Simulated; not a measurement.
```sh
dft run in.yaml --threads 2 --pin off --events-out ev --progress --plain --max-ram 4352MiB
```

```yaml
crystal:
  periodic: [false, false, false]
  atoms:
    - {symbol: B, position_ang: [-0.714243, 0.416477, 0.260634]}
    - {symbol: Si, position_ang: [0.124725, -2.550749, 0.839041]}
    - {symbol: C, position_ang: [-0.099677, -0.944841, 0.214291]}
    - {symbol: S, position_ang: [1.182876, -1.515999, -0.959355]}
    - {symbol: H, position_ang: [-0.470393, 1.262456, -0.551012]}
    - {symbol: H, position_ang: [-1.481615, 0.649818, 1.151985]}
    - {symbol: H, position_ang: [0.464034, -1.999415, -2.000386]}
basis:
  gaussian: {orbitals: def2-TZVPP}
hamiltonian: {xc: pbe, dispersion: d4}
```

Work out the structure from the coordinates.

It has 7 atoms: 1 carbon, 3 hydrogen, 1 boron, 1 sulfur and 1 silicon (CH3BSSi). This geometry has C1 symmetry. Coordination, clear cases only: 1 B trigonal planar; 1 S trigonal pyramidal.

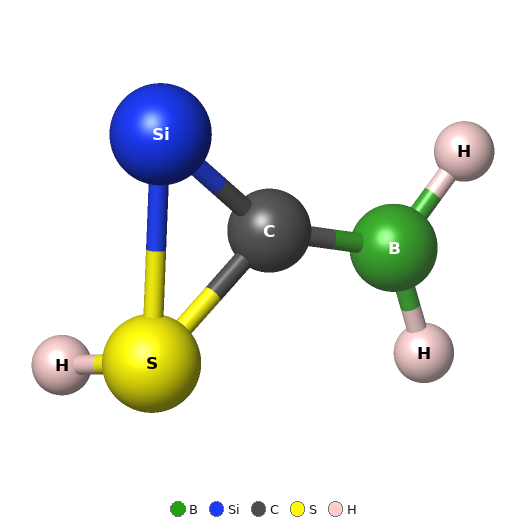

Run time: the PBE-D4/def2-TZVPP run behind this (7 atoms in its input) took 2.2 s on 2 threads of Arm Neoverse V2. The host was shared with other jobs. The program was a development build.
